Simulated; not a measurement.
## Electronic structure of BFGa$_{2}$O in real space

```xyz
5

B    -0.3418    0.9216    0.6273
F    -1.2809    1.8805    0.7604
Ga   -1.4315   -1.8010   -0.6085
Ga    1.8528    1.0137    1.1619
O    -0.7207   -0.2637    0.1116
```

Geometry: B3LYP-D3(BJ)/def2-SVP.

Computed with isolated molecule in a Gaussian basis; Kohn-Sham density functional theory, functional PBE0.

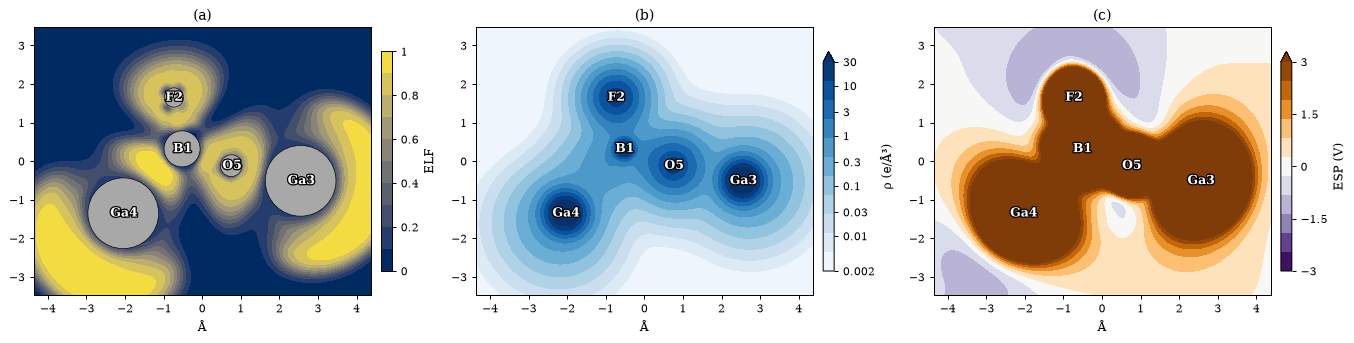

Figure 1. (a) electron localisation function; (b) electron density; (c) molecular electrostatic potential on the molecular plane. Grey discs cover the atomic cores in the ELF map.

> What do the fields say about this system?

Atoms in the plane: B, F, Ga and O. B–O (1.35 Å): ρ at the midpoint is about 2.1 e/Å³; the ELF peaks at about 0.90 between the atoms: a polar covalent bond. B–F (1.35 Å): ρ is about 2.1 e/Å³ halfway; the ELF peaks at about 0.85 between the atoms (a shared but strongly polarised pair). Ga–O (1.84 Å): the density is about 0.75 e/Å³ at the midpoint; the ELF peaks at about 0.85 in the valence shell of O, 0.6 Å from its nucleus, and is about 0.20 at the midpoint. Ga–B (2.26 Å): ρ at the midpoint is about 0.54 e/Å³; the ELF peaks at about 1 in the valence shell of B, 0.8 Å from its nucleus, and is about 0.80 at the midpoint. The ELF also peaks beside O5 and F2, away from the bonds: lone-pair regions. In this plane, outside the dense part of the molecule, the potential is most negative (−1.3 V) near F2.

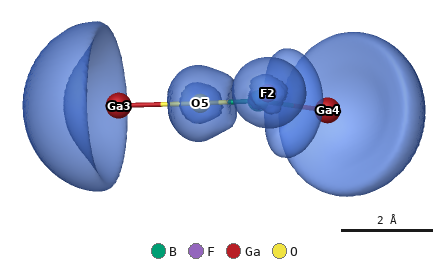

Figure 2. Isosurface of the electron localisation function at 0.75 (blue), seen from one side. Only the valence region is drawn (cores and ρ < 0.01 e/Å³ removed).

> Describe the localisation domains.

At this value the surface marks out one lobe of the valence shell of B pointing towards Ga (polar bonds), one region on F in which the atom's valence shell and bonds are merged, one region on O in which the atom's valence shell and bonds are merged and two lobes on Ga, pointing away from the bonds (lone pairs).

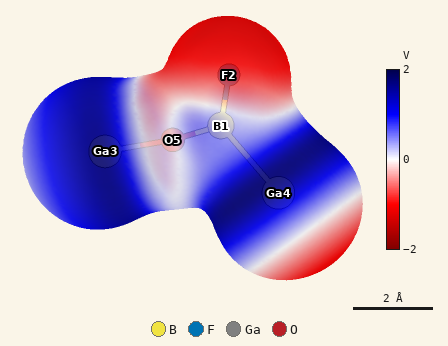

Figure 3. The electrostatic potential painted on the density surface at 0.002 e/bohr³, seen at a tilt; the colour scale runs from red (negative) to blue (positive).

> Describe the electrostatic potential map.

The most negative region (about −1.2 V) lies over F2, the most positive (about +1.8 V) over Ga3 and Ga4.

> What dipole moment does the calculation give?

Its dipole moment is 2.40 D.

Cost: the run behind this (5 atoms in its input) took 46 s of wall time on one thread of AMD EPYC (Zen 3). The command was `dft run input.yaml --threads 1 --pin off --max-ram 2610MiB --events-out events.jsonl --progress --plain --runs-dir runs`. The host was shared with other jobs. The program was a development build.
